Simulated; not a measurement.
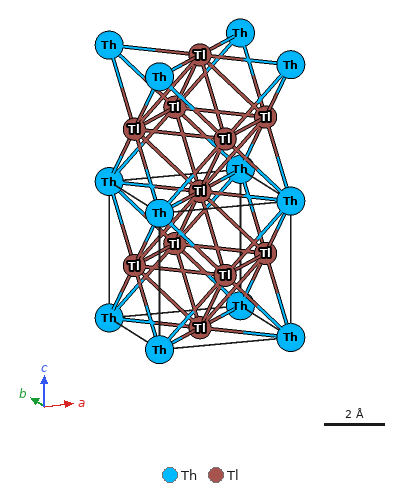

**Figure 1.** The structure as given in the input (ball-and-stick view of the cell of the calculation, repeated 1 × 1 × 2, seen slightly off an axis).

**ThTl₃: single-point calculation**

The run: single-point calculation of ThTl₃ (Pm-3m, 4 atoms in the cell). Method and program: DFT, PBEsol, plane waves, PAW, no spin polarisation.

The structure was built on a prototype by a generator; it need not be a known phase.

Input file:
```yaml
crystal:
  lattice:
    - [4.7479976787, 0.0, 0.0]
    - [0.0, 4.7479976787, 0.0]
    - [0.0, 0.0, 4.7479976787]
  atoms:
    - { symbol: Th, position: [0.0, 0.0, 0.0] }
    - { symbol: Tl, position: [0.0, 0.5, 0.5] }
    - { symbol: Tl, position: [0.5, 0.5, 0.0] }
    - { symbol: Tl, position: [0.5, 0.0, 0.5] }
basis:
  ecutwfc: 420
  ecutrho_ratio: 4
kpoints:
  mp_grid: { grid: [8, 8, 8] }
hamiltonian:
  xc: pbesol
scf:
  occupations: { method: fermi_dirac, width: 0.005 }
  mixing: { algorithm: msr1, beta: 0.1, ndim: 16 }
output:
  forces: true
  stress: true
```

Run on 4 threads of AMD EPYC (Zen 3), 192 GiB of memory available, shared host.

Launched with:
```bash
dft run input.yaml --threads 4 --pin off --max-ram 9216MiB --backend cpu --events-out ev --progress --plain --runs-dir out
```

What the program printed:
```
Engine: dft, x86_64-unknown-linux-gnu
Pseudopotentials: kind: paw
Pseudopotential: Th, paw, valence charge 12, recommended cutoff 420 eV (normal), Th.paw
Pseudopotential: Tl, paw, valence charge 13, recommended cutoff 420 eV (normal), Tl.paw
Functional definition: PBEsol
  exchange = pbesol_x
  correlation = pbesol_c
Crystal: 4 atoms, lattice volume = 107.036 Å³
Basis set: ecut = 420 eV, 2103 PW (Γ), exchange–correlation on 64×64×64 points (8 copies of the dense FFT grid, shifted against one another)
Bands: 30, of which v1, the nominal top of the filled ones, is band 26 counted from 1 (25 counted from 0)
Symmetry: 48 space group operations
Space group: Pm-3m (ITA 221), of the structure as read, at distance tolerance 4.7e-5 Å
k-points: 35 of 512
Non-local potential: Th, projectors of the file, l = 0: 3, l = 1: 2, l = 2: 2, l = 3: 3
Non-local potential: Tl, projectors of the file, l = 0: 2, l = 1: 2, l = 2: 2, l = 3: 1
PAW form: soft (Blöchl's): semilocal exchange-correlation on the pseudo side does not see the compensation charge
PAW frozen core: Th, regenerated for the run's functional, and the local potential with it (the file was generated under x = pbe(κ = 0.804, μ = 0.2195149727645171), c = pbe(β = 0.06672455060314922))
PAW frozen core: Tl, regenerated for the run's functional, and the local potential with it (the file was generated under x = pbe(κ = 0.804, μ = 0.2195149727645171), c = pbe(β = 0.06672455060314922))
PAW one-centre angular grid: Th, 590 points (default); XC on 64 Gauss nodes
PAW one-centre angular grid: Tl, 590 points (default); XC on 64 Gauss nodes
Initial density: superposition of atomic densities (neutral atoms: chi_scale 0, normalization atom), corrected by the library's trained network
Initial wavefunctions: pseudopotential atomic-orbital guess
Functional: x = pbesol(κ = 0.804, μ = 0.12345679012345678), c = pbesol(β = 0.046)
SCF iter   1: F=—  HF=-46944.046614 eV  |F-HF|=—  |Δ(HF+E_count)|=         —  Δρ=2.61e-3  dr2=9.97e-3  ethr=1.77e-3  ⟨swp⟩=5.6  Hψ=4379  notcnv=0
preconditioner: auto → Kerker (q_TF=auto, 2.411 Å⁻¹)  [metal: Δε(μ)=0.009 eV  Ē_g=11.318 eV  σ=0.005 eV  W_gap=0.37  n_scr=26 (ndim 16)  ℏωp=25.1 eV  f_vac=0.000  D(μ)=5.66/eV (n_scr^D=56)]
SCF iter   2: F=—  HF=-46944.045880 eV  |F-HF|=—  |Δ(HF+E_count)|=   7.34e-4  Δρ=2.35e-3  dr2=8.25e-3  ethr=1.95e-5  ⟨swp⟩=2.1  Hψ=2265  notcnv=0  defer=9
SCF iter   3: F=—  HF=-46944.043939 eV  |F-HF|=—  |Δ(HF+E_count)|=   1.94e-3  Δρ=4.18e-4  dr2=4.03e-4  ethr=1.62e-5  ⟨swp⟩=2.2  Hψ=1945  notcnv=0  defer=9
SCF iter   4: F=—  HF=-46944.043848 eV  |F-HF|=—  |Δ(HF+E_count)|=   9.10e-5  Δρ=1.41e-4  dr2=4.66e-5  ethr=7.91e-7  ⟨swp⟩=2.8  Hψ=1739  notcnv=0  defer=11
SCF iter   5: F=—  HF=-46944.043874 eV  |F-HF|=—  |Δ(HF+E_count)|=   2.56e-5  Δρ=3.43e-5  dr2=1.23e-6  ethr=9.13e-8  ⟨swp⟩=2.0  Hψ=1287  notcnv=0  defer=11
SCF iter   6: F=—  HF=-46944.043874 eV  |F-HF|=—  |Δ(HF+E_count)|=   2.07e-7  Δρ=1.25e-5  dr2=2.46e-7  ethr=2.40e-9  ⟨swp⟩=2.5  Hψ=1922  notcnv=0  defer=11
SCF iter   7: F=-46944.043874 eV  HF=-46944.043874 eV  |F-HF|=3.35e-10  |Δ(HF+E_count)|=   2.84e-8  Δρ=2.75e-6  dr2=1.13e-8  ethr=1.96e-10  ⟨swp⟩=4.1  Hψ=3282  notcnv=0
SCF 1 converged in 7 iterations: F = -46944.043874 eV  dr2 = 1.13e-8
  greatest PAW one-centre occupation: 0.978 electrons in one spin orbital (limit 2), on the Th atom at site 0 (counted from 0), in its partial waves of l = 0
SCF converged after 7 iterations
Free energy (F): -46944.043874 eV
Harris-Foulkes:  -46944.043874 eV  (|F-HF|=3.35e-10)
Internal energy: -46944.043330 eV  (E = F + TS)
E sigma→0 (E₀):  -46944.043602 eV
Entropy (-TS):   -0.000544 eV (-0.136 meV/atom)
Fermi energy:    13.370147 eV
--- Per-component energies (eV) ---
  E_band       = 99.168570
  E_kinetic    = 1230.630035
  E_local      = -2761.198628  (includes V_loc(G=0)·N_el)
  E_nonlocal   = 1114.979063
  E_hartree    = 997.759951
  E_xc         = -1073.041209
  E_vxc        = -606.135142  (∫ρ·V_xc dr)
  E_paw        = -41930.032858  (= ΣΔE_a)
  E_vpaw       = -874.625381  (= ΣTr[D̂ρ^β])
  E_aug_tail   = 0.000100  (compensation charges beyond the density's cutoff)
  E_ewald      = -4523.391908
  E_core_change = 0.252124  (= ΣΔE_core)
  E_smearing   = -0.000544  (= −TS)
  E_closure    = -0.000000  (closes the sum)
  Σ components = -46944.043874   (vs F -46944.043874, Δ=0.00e0)
--- Forces (eV/Å), atoms counted from 1 ---
  atom   1  Th    -0.00000000    -0.00000000    -0.00000000
  atom   2  Tl     0.00000000     0.00000000     0.00000000
  atom   3  Tl    -0.00000000     0.00000000     0.00000000
  atom   4  Tl    -0.00000000    -0.00000000     0.00000000
  max |Σ_I F_I| component: 1.60e-29 eV/Å
--- Stress (GPa, compression-positive) ---
       -0.076416      -0.000000       0.000000
        0.000000      -0.076416       0.000000
       -0.000000       0.000000      -0.076416
  P = ⅓ Tr σ = -0.0764 GPa (-0.764 kbar)
```

Results in brief:

```tsv
quantity	value
outcome	converged
space group (tolerance 0.01 Å)	Pm-3m (221)
electrons treated	51
free energy	−46944.0439 eV
Fermi energy	13.370 eV
pressure	−0.08 GPa
largest force (length of the vector)	under 0.001 eV/Å
wall time	1.5 s (CPU time 5 s)
peak memory	0.48 GiB
```

Remarks:

Settings chosen away from the usual ones: scf.occupations.method = "fermi_dirac", scf.occupations.width = 0.005, scf.mixing.algorithm = "msr1", scf.mixing.beta = 0.1, scf.mixing.ndim = 16. Spin–orbit coupling is left out, which matters for Th and Tl.
